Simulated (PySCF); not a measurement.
**C6H11B: density, localisation and related maps**

The calculation's input:

```
{"job": {"kind": "nmr", "xc": "PBE0", "basis": "pcSseg-1"}, "charge": 0, "multiplicity": 1}
B      0.049107    -0.282844     0.290453
C      1.210363     0.737009     0.273396
C      2.335054     0.639917     1.291875
C      2.610165     0.292221    -0.120624
C     -1.379167     0.139730    -0.123043
C     -2.278429    -0.840670    -0.859414
C     -2.589157    -0.492931     0.545628
H      0.255458    -1.391953     0.615314
H      0.982434     1.756795    -0.022319
H      2.287453    -0.158464     2.016273
H      2.727689     1.564727     1.687741
H      3.196012     0.971810    -0.721339
H      2.751050    -0.746930    -0.375521
H     -1.536969     1.173776    -0.414728
H     -2.905822    -0.446683    -1.644870
H     -1.880782    -1.821413    -1.069958
H     -3.435749     0.145520     0.750227
H     -2.407470    -1.233299     1.309295
```

Command:

```sh
OMP_NUM_THREADS=1 python probes_run.py task.json out
```

Geometry: GFN2-xTB.

The calculation used PySCF 2.14.0, PBE0/pcSseg-1, SCF density, gas phase, non-relativistic.

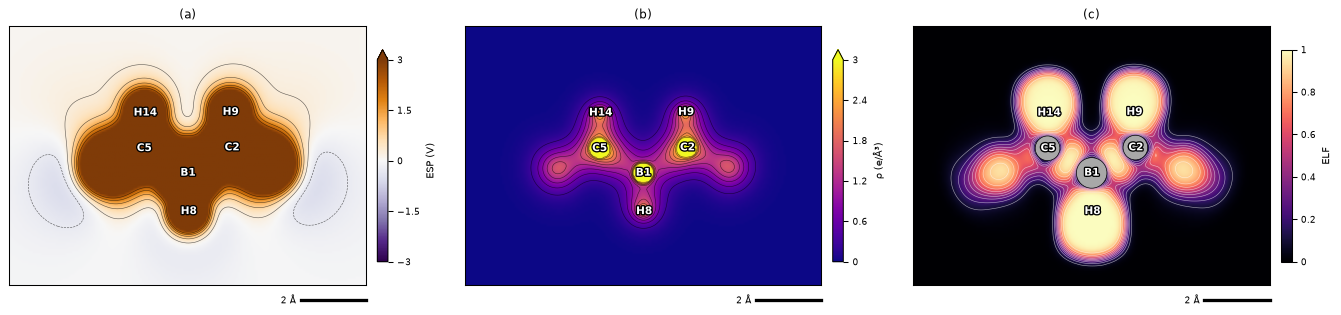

Figure 1. (a) molecular electrostatic potential; (b) electron density; (c) electron localisation function on the plane of atoms C5, B1 and H8. Grey discs cover the atomic cores in the ELF map.

Question: Describe what can be read from this map.

Answer:
- The section cuts through B, C and H sites.
- C–B (1.55 Å): the density is about 1.5 e/Å³ at the midpoint; the ELF peaks at about 1 between the atoms; a shared electron pair.
- C–H (1.09 Å): ρ at the midpoint is about 2 e/Å³; the ELF climbs to about 1 towards the hydrogen, as it does in any bond to H: an ordinary covalent bond to hydrogen.
- B–H (1.17 Å): the density is about 1.3 e/Å³ at the midpoint; the ELF climbs to about 1 towards the hydrogen (an ordinary covalent bond to hydrogen).
- In this plane, outside the dense part of the molecule, the potential is most negative (−0.5 V) near C7, which lies off the plane.

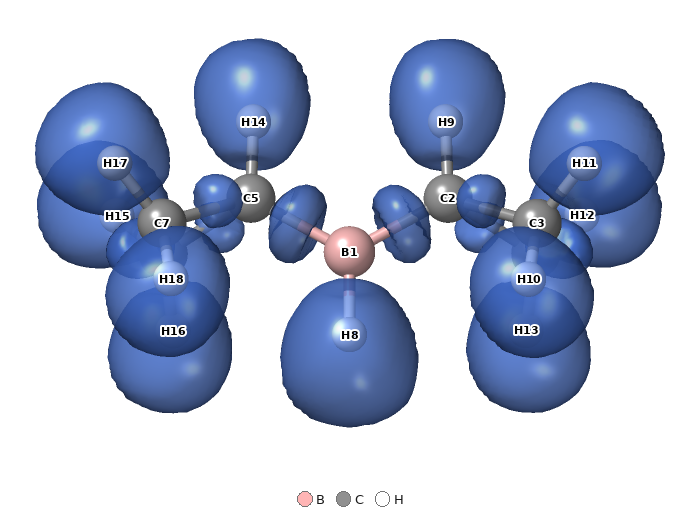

Figure 2. Isosurface of the ELF at 0.8 (blue), seen from one side. Core shells and regions of very low density are left out.

Question: Identify the bonds, lone pairs and shells in this picture.

Answer: The surface consists of two regions between bonded B–C atoms (shared pairs), six regions between bonded C–C atoms (shared pairs) and eleven regions around hydrogen nuclei. Along the contacts the grid gives the following. C–C (1.48 Å): the ELF peaks at about 0.90 between the atoms (localised, covalent bonding).

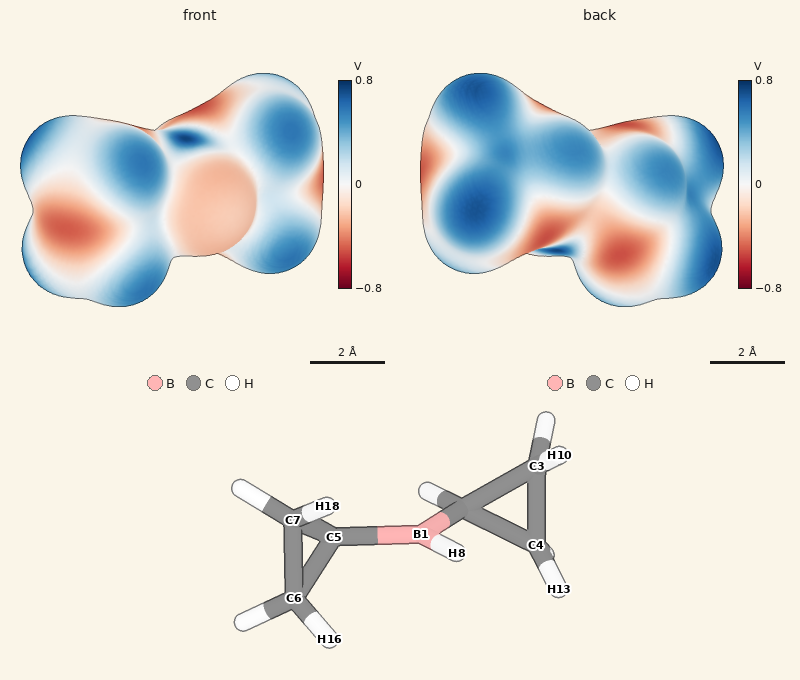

Figure 3. The molecular electrostatic potential painted on the density surface at 0.002 e/bohr³, seen from the front and from behind; the colour scale runs from red (negative) to blue (positive). The bare structure is drawn below in the same view.

Question: Which sites attract a positive test charge, and which a negative one?

Answer: A positive charge is drawn to the negative regions and a negative charge to the positive ones. The most negative region (about −0.5 V) lies over the C atoms, the most positive (about +0.7 V) over the B and H atoms.

Question: What dipole moment does the calculation give?

Answer: Its dipole moment is 0.47 D.

Run time: the PBE0/pcSseg-1 NMR shielding run behind this (18 atoms in its input) took 55 s (wall time) on one thread of Intel Xeon Platinum 8259CL, with a peak memory of 0.78 GiB. The host was shared with other jobs, which can slow a run.
